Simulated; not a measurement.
# Quasiparticle gap of MgI2/MgI2 (1T bilayer)

Wanted: the gap of MgI2/MgI2 (1T bilayer) with a many-body correction, and the time that it takes.

Method: PBE, then G0W0 on it, plane waves, PAW.

## (1) Set-up

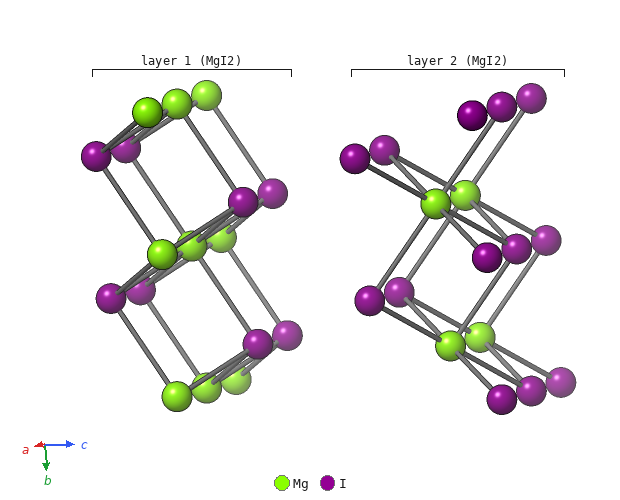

The starting structure, seen from the side, with the c axis across the page (magnesium green, iodine purple). 2×2×1 cells are drawn. Bonds to atoms that aren't drawn are left out. Some periodic images of atoms are drawn too.

The cell holds 6 atoms: 2 Mg and 4 I. Cell: a = 4.210 Å, b = 4.210 Å, c = 47.000 Å, α = 90.0°, β = 90.0°, γ = 120.0°. It derives from I2Mg1. Regions: layer 1 (MgI2), 3 atoms (1 Mg and 2 I); layer 2 (MgI2), 3 atoms (1 Mg and 2 I). Vacuum lies along c.

The start is a generated structure, not a measured one. At the settings of the band run the largest force is still 0.10 eV/Å. Spin-orbit coupling is left out unless a step names it. The default PAW set here is soft_2. Its files were made with PBE. The Coulomb interaction is cut off across the vacuum.

## (2) Relaxing the structure

The structure is relaxed first.

This step: DFT, PBE-D3(BJ), plane waves, PAW.

File input.yaml:

```yaml
crystal:
  lattice:
    - [4.21, 0.0, 0.0]
    - [-2.105, 3.6459669499, 0.0]
    - [0.0, 0.0, 47.0]
  atoms:
    - { symbol: Mg, position: [0.0, 0.0, 0.4304255319] }
    - { symbol: I, position: [0.3333333333, 0.6666666667, 0.4659574468] }
    - { symbol: I, position: [0.6666666667, 0.3333333333, 0.3948936171] }
    - { symbol: Mg, position: [0.3333333333, 0.6666666667, 0.5695744681] }
    - { symbol: I, position: [0.0, 0.0, 0.6051063829] }
    - { symbol: I, position: [0.6666666667, 0.3333333333, 0.5340425532] }
  periodic: [true, true, false]
kpoints:
  mp_grid: { grid: [6, 6, 1] }
hamiltonian:
  xc: pbe
  dispersion: d3bj
scf:
  occupations: { method: fermi_dirac, width: 0.02 }
relax:
  f_tol: 0.01
  max_steps: 100
  cell: {}
```

Launch:

```
$ dft run input.yaml --threads 4 --pin off --max-ram 17510MiB --backend cpu --events-out ev --progress --plain --runs-dir out
```

Numbers of over 12 decimals in the logs are rounded to 6 here.

The log of the run:

```text
Engine: dft, aarch64-unknown-linux-gnu
Pseudopotentials: kind: paw
Pseudopotential: Mg, paw, valence charge 10, recommended cutoff 420 eV (normal), Mg.paw
Pseudopotential: I, paw, valence charge 17, recommended cutoff 420 eV (normal), I.paw
Functional definition: PBE
  parameter kappa = 0.804
  parameter beta = 0.066725
  exchange = pbe_x(kappa = kappa, mu = beta*pi^2/3)
  correlation = pbe_c(beta = beta)
Crystal: 6 atoms, lattice volume = 721.427 Å³
Basis set: ecut = 420 eV, 13939 PW (Γ), exchange–correlation on 60×60×640 points (8 copies of the dense FFT grid, shifted against one another)
Bands: 53, of which v1, the nominal top of the filled ones, is band 44 counted from 1 (43 counted from 0)
Symmetry: 6 space group operations
Space group: P3m1 (ITA 156), of the structure as read, at distance tolerance 9.0e-5 Å
k-points: 7 of 36 (time reversal used)
Non-local potential: Mg, projectors of the file, l = 0: 3, l = 1: 2, l = 2: 1
Non-local potential: I, projectors of the file, l = 0: 2, l = 1: 2, l = 2: 2, l = 3: 2
PAW form: soft (Blöchl's): semilocal exchange-correlation on the pseudo side does not see the compensation charge
PAW one-centre angular grid: Mg, 110 points (default); XC on 64 Gauss nodes
PAW one-centre angular grid: I, 590 points (default); XC on 64 Gauss nodes
Initial density: superposition of atomic densities (neutral atoms: chi_scale 0, normalization atom), corrected by the library's trained network
Initial wavefunctions: pseudopotential atomic-orbital guess
Functional: x = pbe(κ = 0.804, μ = 0.219515), c = pbe(β = 0.066725)
SCF iter   1: F=—  HF=-33907.162968 eV  |F-HF|=—  |Δ(HF+E_count)|=         —  Δρ=4.80e-4  dr2=6.89e-3  ethr=1.77e-3  ⟨swp⟩=22.6  Hψ=2599  notcnv=0  defer=2
preconditioner: auto → Resta (q_TF=auto, 1.921 Å⁻¹)  ε∞=1.6  [insulator: Δε(μ)=3.532 eV  Ē_g=9.864 eV  σ=0.020 eV  W_gap=1.00  n_scr=106 (ndim 8)  ℏωp=7.8 eV  f_vac=0.710  D(μ)=0.00/eV (n_scr^D=0)  ε∞_Penn≈1.6  vacuum switching on, ρ_ref=7.1e-3 e/Å³]
SCF iter   2: F=—  HF=-33907.159192 eV  |F-HF|=—  |Δ(HF+E_count)|=   3.78e-3  Δρ=3.06e-4  dr2=2.05e-3  ethr=7.83e-6  ⟨swp⟩=4.7  Hψ=978  notcnv=0  defer=25
SCF iter   3: F=—  HF=-33907.159099 eV  |F-HF|=—  |Δ(HF+E_count)|=   9.38e-5  Δρ=1.52e-4  dr2=2.76e-4  ethr=2.33e-6  ⟨swp⟩=2.7  Hψ=493  notcnv=0  defer=25
SCF iter   4: F=—  HF=-33907.159314 eV  |F-HF|=—  |Δ(HF+E_count)|=   2.15e-4  Δρ=5.66e-5  dr2=3.26e-5  ethr=3.14e-7  ⟨swp⟩=3.3  Hψ=578  notcnv=0  defer=25
SCF iter   5: F=—  HF=-33907.159177 eV  |F-HF|=—  |Δ(HF+E_count)|=   1.36e-4  Δρ=1.78e-5  dr2=2.56e-6  ethr=3.70e-8  ⟨swp⟩=2.9  Hψ=544  notcnv=0  defer=25
SCF iter   6: F=—  HF=-33907.159182 eV  |F-HF|=—  |Δ(HF+E_count)|=   4.14e-6  Δρ=6.06e-6  dr2=9.23e-7  ethr=2.91e-9  ⟨swp⟩=2.9  Hψ=631  notcnv=0  defer=25
SCF iter   7: F=—  HF=-33907.159182 eV  |F-HF|=—  |Δ(HF+E_count)|=   2.38e-8  Δρ=2.68e-6  dr2=1.05e-7  ethr=1.05e-9  ⟨swp⟩=3.3  Hψ=546  notcnv=0  defer=25
SCF iter   8: F=-33907.159182 eV  HF=-33907.159182 eV  |F-HF|=1.14e-7  |Δ(HF+E_count)|=   1.05e-7  Δρ=1.03e-6  dr2=6.41e-9  ethr=1.14e-10  ⟨swp⟩=6.4  Hψ=1285  notcnv=0
SCF 1 converged in 8 iterations: F = -33907.159182 eV  dr2 = 6.41e-9
  greatest PAW one-centre occupation: 1.000 electrons in one spin orbital (limit 2), on the Mg atom at site 3 (counted from 0), in its partial waves of l = 0
relax step   1: F+E_penalty+E_count = -33907.15918183 eV  Δ(F+E_penalty+E_count) = +0.000e0 eV  max|allowed force component| = 2.251e-1 eV/Å  Δτ_max = 0.0000 Å  P = -1.632 N/m  Ω = 721.427 Å³  fix = [c, alpha, beta]  reactions: c -0.000 N/m  (8 SCF iters, dr2 threshold 1.00e-7 eV, accepted)
[...]
relax step   2: F+E_penalty+E_count = -33907.18720802 eV  Δ(F+E_penalty+E_count) = -2.803e-2 eV  max|allowed force component| = 1.762e-1 eV/Å  Δτ_max = 0.1927 Å  P = -0.591 N/m  Ω = 711.602 Å³  energy of the carried Pulay correction = +2.362e-4 eV  fix = [c, alpha, beta]  reactions: c -0.000 N/m  (7 SCF iters, dr2 threshold 6.00e-7 eV, accepted)
[...]
relax step   3: F+E_penalty+E_count = -33907.19916007 eV  Δ(F+E_penalty+E_count) = -1.195e-2 eV  max|allowed force component| = 7.457e-2 eV/Å  Δτ_max = 0.0304 Å  P = -0.582 N/m  Ω = 706.940 Å³  energy of the carried Pulay correction = +3.494e-4 eV  fix = [c, alpha, beta]  reactions: c -0.000 N/m  (5 SCF iters, dr2 threshold 6.00e-7 eV, accepted)
[...]
relax step   4: F+E_penalty+E_count = -33907.20681064 eV  Δ(F+E_penalty+E_count) = -7.651e-3 eV  max|allowed force component| = 1.661e-2 eV/Å  Δτ_max = 0.0259 Å  P = -0.121 N/m  Ω = 695.588 Å³  energy of the carried Pulay correction = +6.282e-4 eV  fix = [c, alpha, beta]  reactions: c -0.000 N/m  (6 SCF iters, dr2 threshold 3.48e-7 eV, accepted)
[...]
relax step   5: F+E_penalty+E_count = -33907.20711952 eV  Δ(F+E_penalty+E_count) = -3.089e-4 eV  max|allowed force component| = 6.391e-3 eV/Å  Δτ_max = 0.0107 Å  P = +0.023 N/m  Ω = 693.854 Å³  energy of the carried Pulay correction = +6.712e-4 eV  fix = [c, alpha, beta]  reactions: c +0.000 N/m  (6 SCF iters, dr2 threshold 1.73e-8 eV, accepted)
[...]
relax step   6: F+E_penalty+E_count = -33907.20642186 eV  Δ(F+E_penalty+E_count) = +6.977e-4 eV  max|allowed force component| = 6.385e-3 eV/Å  Δτ_max = 0.0000 Å  P = +0.024 N/m  Ω = 693.854 Å³  fix = [c, alpha, beta]  reactions: c +0.000 N/m  stress off target by 2.43e-2 N/m on what of the cell is left free  SCF on the basis re-selected at this cell (its energy is not comparable with the rows above)  (6 SCF iters)
basis re-selected at this cell: Δ(F+E_penalty+E_count) = +6.977e-4 eV, ΔP = +0.001 N/m vs the last step (what re-selecting the basis moved, of the pressure what is left beyond the Pulay correction that the steps carried, after the strain that the cell walked since its last selection, with what the two solves' SCF thresholds leave and, on support functions, any second-order correction that the steps lacked; it is no m [...]
SCF converged after 6 iterations
Free energy (F): -33907.206422 eV
Harris-Foulkes:  -33907.206422 eV  (|F-HF|=5.82e-11)
Internal energy: -33907.206422 eV  (E = F + TS)
E sigma→0 (E₀):  -33907.206422 eV
Fermi energy:    -4.557179 eV
--- Per-component energies (eV) ---
  E_band       = -3232.826618
  E_kinetic    = 908.168501
  E_local      = -363535.712761  (includes V_loc(G=0)·N_el)
  E_nonlocal   = -171.205539
  E_hartree    = 180941.571326
  E_xc         = -570.587605
  E_vxc        = -589.711920  (∫ρ·V_xc dr)
  E_paw        = -19852.594351  (= ΣΔE_a)
  E_vpaw       = -1727.507871  (= ΣTr[D̂ρ^β])
  E_aug_tail   = -0.000062  (compensation charges beyond the density's cutoff)
  E_ewald      = 168374.794859
  E_disp       = -1.640790  (pairwise vdW)
  E_smearing   = -0.000000  (= −TS)
  E_closure    = 0.000000  (closes the sum)
  Σ components = -33907.206422   (vs F -33907.206422, Δ=0.00e0)
--- Forces (eV/Å), atoms counted from 1 ---
  atom   1  Mg     0.00000000     0.00000000     0.00033995
  atom   2  I      0.00000000     0.00000000     0.00316073
  atom   3  I      0.00000000    -0.00000000    -0.00638523
  atom   4  Mg     0.00000000    -0.00000000    -0.00008436
  atom   5  I      0.00000000    -0.00000000     0.00630388
  atom   6  I      0.00000000     0.00000000    -0.00333477
  max |Σ_I F_I| component: 2.06e-7 eV/Å
--- 2D stress c σ (N/m, compression-positive) ---
        0.024345       0.000000       0.000000
       -0.000000       0.024345      -0.000000
        0.000000      -0.000000       0.000000
  P = ½ c Tr σ = 0.0243 N/m
--- Relaxed structure (5 steps of the walk, 5 accepted, 1 SCFs on fresh bases) ---
  F+E_penalty+E_count = -33907.20642186 eV   max|allowed force component| = 6.385e-3 eV/Å   (the final SCF, on the basis selected at the relaxed cell)
  cell:  # Å, volume = 693.8537 Å³
    - [4.128761, 0.0, 0]
    - [-2.064380, 3.575612, 0]
    - [0, 0, 47.0]
  atoms:
    - { symbol: Mg, position: [-4.642304550589937e-18, 0, 0.427182] }
    - { symbol: I, position: [0.333333, 0.666667, 0.462853] }
    - { symbol: I, position: [0.666667, 0.333333, 0.391435] }
    - { symbol: Mg, position: [0.333333, 0.666667, 0.572822] }
    - { symbol: I, position: [4.949474812436177e-18, 0, 0.608565] }
    - { symbol: I, position: [0.666667, 0.333333, 0.537144] }
```

Wall time 34 s (4 threads of Arm Neoverse V1, shared host); peak memory 1.1 GiB.

Step by step:

| step | energy less that of the first step (eV) | largest force component (eV/Å) | volume (Å³) |
| --- | --- | --- | --- |
| 1 | 0.0000 | 0.2251 | 721.43 |
| 2 | -0.0280 | 0.1762 | 711.60 |
| 3 | -0.0400 | 0.0746 | 706.94 |
| 4 | -0.0476 | 0.0166 | 695.59 |
| 5 | -0.0479 | 0.0064 | 693.85 |
| 6* | -0.0472 | 0.0064 | 693.85 |

Relaxation steps marked * repeat the geometry before them on a plane-wave basis chosen anew for their cell, so energy and pressure can jump there.

The run keeps the 6 symmetry operations that it works with, so distortions that break them were not tested.

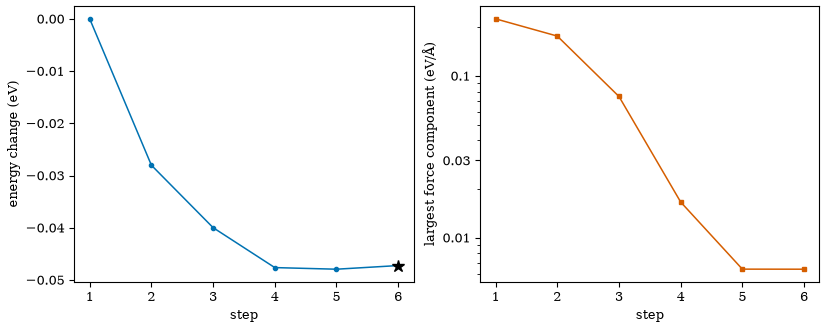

Energy and largest force along the relaxation. Stars mark steps on a basis chosen anew.

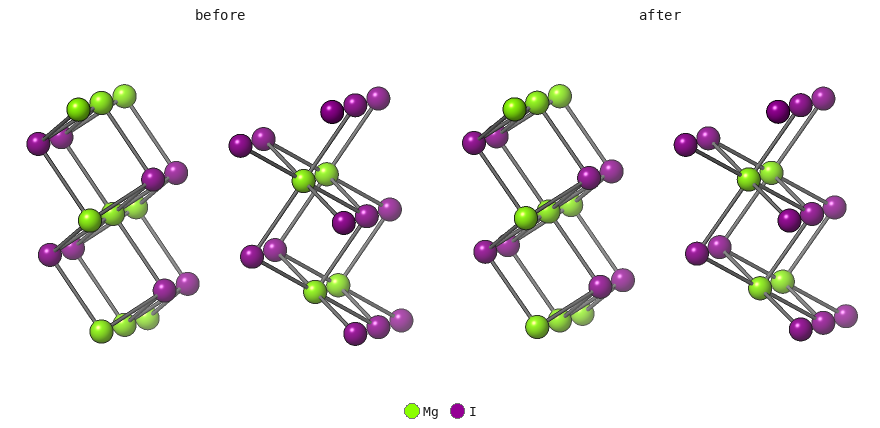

The structure before and after the relaxation, drawn at the same scale. Bonds to atoms that aren't drawn are left out.

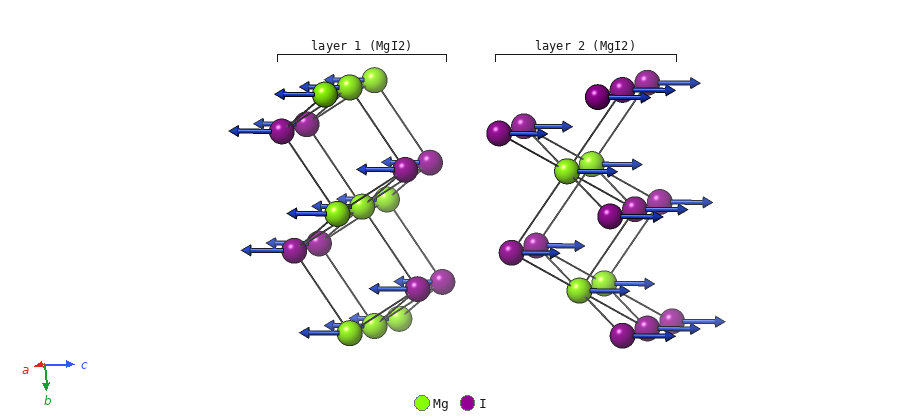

Displacements in the relaxation, exaggerated, measured against the changing cell; the longest in the cell stands for 0.16 Å. Bonds to atoms that aren't drawn are left out. 2×2×1 cells are drawn. Some periodic images of atoms are drawn too.

| cell as run | before | after | change |
| --- | --- | --- | --- |
| a (Å) | 4.210 | 4.129 | -1.9 % |
| b (Å) | 4.210 | 4.129 | -1.9 % |

The atoms that moved most (Å, along periodic axes as changes of fractional coordinates times the final cell, across vacuum about the mean position):

| atom | dx | dy | dz | length |
| --- | --- | --- | --- | --- |
| I3 | 0.000 | 0.000 | -0.163 | 0.163 |
| I5 | 0.000 | 0.000 | 0.163 | 0.163 |
| Mg4 | 0.000 | 0.000 | 0.153 | 0.153 |
| Mg1 | 0.000 | 0.000 | -0.152 | 0.152 |
| I2 | 0.000 | 0.000 | -0.146 | 0.146 |
| I6 | 0.000 | 0.000 | 0.146 | 0.146 |

The relaxed structure:

```xyz
6
Lattice="4.1288 0.0000 0.0000 -2.0644 3.5756 0.0000 0.0000 0.0000 47.0000" Properties=species:S:1:pos:R:3
Mg    0.0000    0.0000   20.0775
I     0.0000    2.3837   21.7541
I     2.0644    1.1919   18.3974
Mg    0.0000    2.3837   26.9226
I     0.0000    0.0000   28.6025
I     2.0644    1.1919   25.2458
```

## (3) The PBE band structure

Levels along a band path and on the mesh show where this functional puts the band edges.

This step: DFT, PBE, plane waves, PAW.

The cell differs from the one that the last finished run ended in (c 47.000 → 43.600 Å).

File input.yaml:

```yaml
crystal:
  lattice:
    - [4.1287607801, 0.0, 0.0]
    - [-2.06438039, 3.5756117217, 0.0]
    - [0.0, 0.0, 43.6]
  atoms:
    - { symbol: Mg, position: [0.0, 0.0, 0.4215036239] }
    - { symbol: I, position: [0.3333333333, 0.6666666667, 0.4599560001] }
    - { symbol: I, position: [0.6666666667, 0.3333333333, 0.3829690009] }
    - { symbol: Mg, position: [0.3333333333, 0.6666666667, 0.5785012685] }
    - { symbol: I, position: [0.0, 0.0, 0.6170309991] }
    - { symbol: I, position: [0.6666666667, 0.3333333333, 0.540040629] }
  periodic: [true, true, false]
kpoints:
  mp_grid: { grid: [6, 6, 1] }
  band_path:
    path:
      - [0, 0, 0]
      - [0.5, 0, 0]
      - [0.3333333333333, 0.3333333333333, 0]
      - [0, 0, 0]
    npoints: 10
hamiltonian:
  xc: pbe
scf:
  occupations: { method: fermi_dirac, width: 0.02 }
  n_extra_bands: 6
output:
  eigenvalues: true
  forces: true
  stress: true
  write_density: true
  write_potential: true
  elf: true
  volumetric_format: npy
```

The log of the run:

```text
[...]
Crystal: 6 atoms, lattice volume = 643.660 Å³
Basis set: ecut = 420 eV, 12409 PW (Γ), exchange–correlation on 60×60×600 points (8 copies of the dense FFT grid, shifted against one another)
Bands: 50, of which v1, the nominal top of the filled ones, is band 44 counted from 1 (43 counted from 0)
Symmetry: 6 space group operations
[...]
k-points: 7 of 36 (time reversal used)
[...]
SCF iter   1: F=—  HF=-33905.568697 eV  |F-HF|=—  |Δ(HF+E_count)|=         —  Δρ=5.10e-4  dr2=5.08e-3  ethr=1.77e-3  ⟨swp⟩=23.9  Hψ=2459  notcnv=0
[...]
SCF iter   7: F=-33905.565627 eV  HF=-33905.565626 eV  |F-HF|=1.91e-7  |Δ(HF+E_count)|=   1.52e-7  Δρ=2.11e-6  dr2=6.64e-8  ethr=1.14e-10  ⟨swp⟩=27.4  Hψ=3428  notcnv=0
SCF 1 converged in 7 iterations: F = -33905.565627 eV  dr2 = 6.64e-8
[...]
NSCF: frozen V_eff on 31 k-points
WARN: The input density's exchange-correlation potential varies sharply where the density is thin. Do not read a vacuum level from v_tot or v_xc, or from such a field of the output density. On a cell that repeats whose density bears no net charge and no dipole along the vacuum's axis use v_es (v_loc + v_h of the components); under efield.dipole_correction with no amplitude use v_es + v_field, which holds any external [...]
SCF converged after 7 iterations
Free energy (F): -33905.565627 eV
[...]
Internal energy: -33905.565627 eV  (E = F + TS)
E sigma→0 (E₀):  -33905.565627 eV
Fermi energy:    -4.556979 eV
[...]
--- Forces (eV/Å), atoms counted from 1 ---
  atom   1  Mg     0.00000000     0.00000000    -0.02614364
  atom   2  I     -0.00000000     0.00000000    -0.00669353
  atom   3  I      0.00000000    -0.00000000    -0.10265195
  atom   4  Mg     0.00000000     0.00000000     0.02658077
  atom   5  I      0.00000000     0.00000000     0.10239304
  atom   6  I     -0.00000000     0.00000000     0.00648499
  max |Σ_I F_I| component: 3.03e-5 eV/Å
--- 2D stress c σ (N/m, compression-positive) ---
        1.945622      -0.000000       0.000000
       -0.000000       1.945622       0.000000
        0.000000       0.000000       0.000000
  P = ½ c Tr σ = 1.9456 N/m
--- Band table (eV; the first three rows and the last of 7) ---
  k-point 0: bands = [... 40 lower, -6.3805, -6.3805, -6.3266, -6.3266, -2.3708, -1.8828 (-1.8828°), -1.4303 (-1.4303°), -1.3668 (-1.3668°), ... 2 higher]
  k-point 1: bands = [... 40 lower, -6.8930, -6.6035, -6.4892, -6.4053, -1.6279 (-1.6279°), -1.5064 (-1.5064°), -0.8404 (-0.8404°), -0.7248 (-0.7249°), ... 2 higher]
  k-point 2: bands = [... 40 lower, -7.0810, -6.8005, -6.7602, -6.6448, -2.3233, -2.2038, -0.9825, -0.7619, ... 2 higher]
  k-point 6: bands = [... 40 lower, -7.3516, -7.1720, -7.1646, -6.9946, -1.9716, -1.9145, -0.2631, 0.0122, ... 2 higher]
  ° read free of the cell's end (the report's vacuum.weakly_bound_levels)
```

The job ended after 22 s (4 threads; peak memory 1.4 GiB; 85 s of CPU time).

Numbers from this step:

```
filled bands                    : 44
gap                             : 3.545 eV
valence top at                  : Γ
conduction bottom at            : M
least direct gap                : 3.956 eV
cell height                     : 43.60 Å
thickness between outer atoms   : 10.21 Å
ionisation potential (top face) : 6.324 eV
electron affinity (top face)    : 2.779 eV
```

Over mesh and path the gap is 3.545 eV, from k = Γ to k = (0.500, 0.000, 0.000). The least direct gap found is 3.956 eV, at k = Γ. The program's warnings for this run: xc potential rough in thin density.

Electronic bands along the path, in eV, zero at the top of the highest nominally filled band:

| point | band 41 | band 42 | band 43 | band 44 | band 45 | band 46 | band 47 | band 48 |
| --- | --- | --- | --- | --- | --- | --- | --- | --- |
| Γ | -0.05 | -0.05 | 0.00 | 0.00 | 3.96 | 4.44 | 4.90 | 4.96 |
| M | -0.87 | -0.66 | -0.57 | -0.44 | 3.54 | 3.69 | 5.27 | 5.36 |
| K | -1.03 | -0.85 | -0.84 | -0.67 | 4.35 | 4.41 | 6.06 | 6.34 |
| Γ | -0.05 | -0.05 | 0.00 | 0.00 | 3.96 | 4.44 | 4.90 | 4.96 |

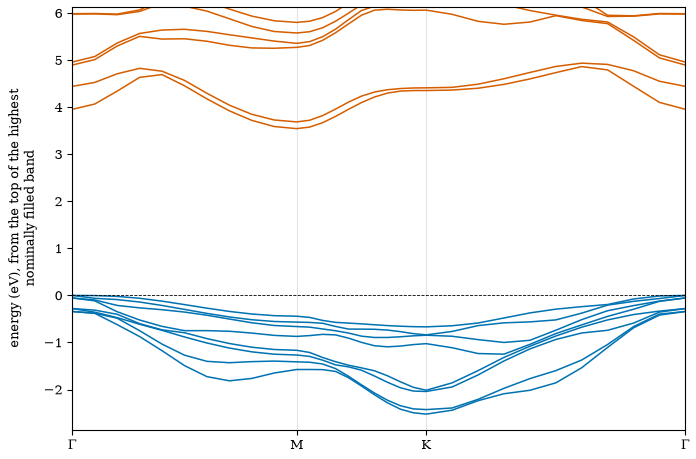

Electronic bands along the path; lines of filled and empty bands in two colours.

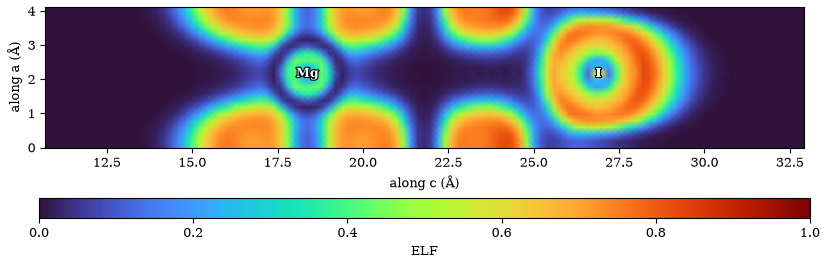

ELF in the ca plane at fractional y = 0.000, with atoms of Mg and I within 0.2 Å of it. It is the smooth field of the valence electrons, not physical close to the nuclei. The map starts off the cell's origin, so that atoms lie inside it. The far vacuum is left out of the map.

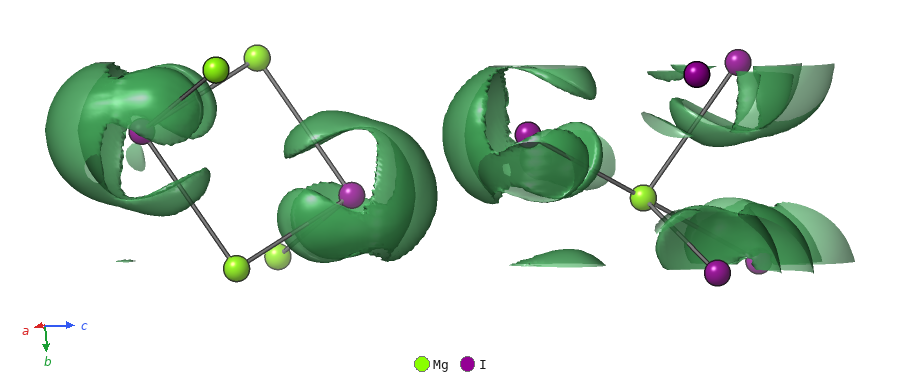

Surface of ELF = 0.75. Bonds to atoms that aren't drawn are left out.

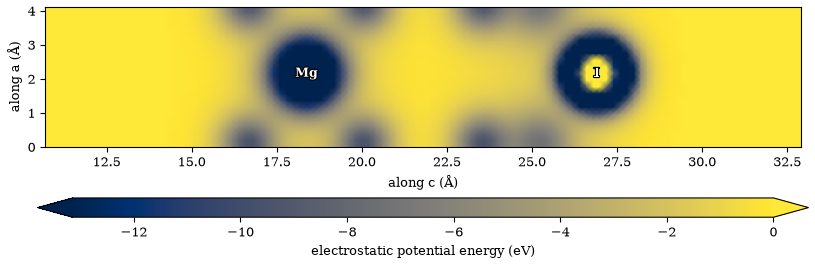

Electrostatic potential energy in the ca plane at fractional y = 0.000, with atoms of Mg and I within 0.2 Å of it. With pseudopotentials it is smooth inside the atoms' cores, unlike the true potential. The map starts off the cell's origin, so that atoms lie inside it. The far vacuum is left out of the map.

[end of part 1 of 2]

[Paths, hosts, dates, memory and timing lines, banners, echoed tables and standing remarks are left out of the program output.]

[Logs are printed without paths, hosts, clocks, repeated set-up lines and the standing remarks that a program may print on its own settings, such as how far it seeks lower states.]

[Runs of the session that timed out or met a known fault of the program may be left out.]

[Cells called generated may have been cut or substituted from an entry of the Crystallography Open Database or the Materials Project.]

[Hosts, paths, dates, database ids (printed as entryN), source tags and the programs' standing remarks are cut or masked in the printed files.]
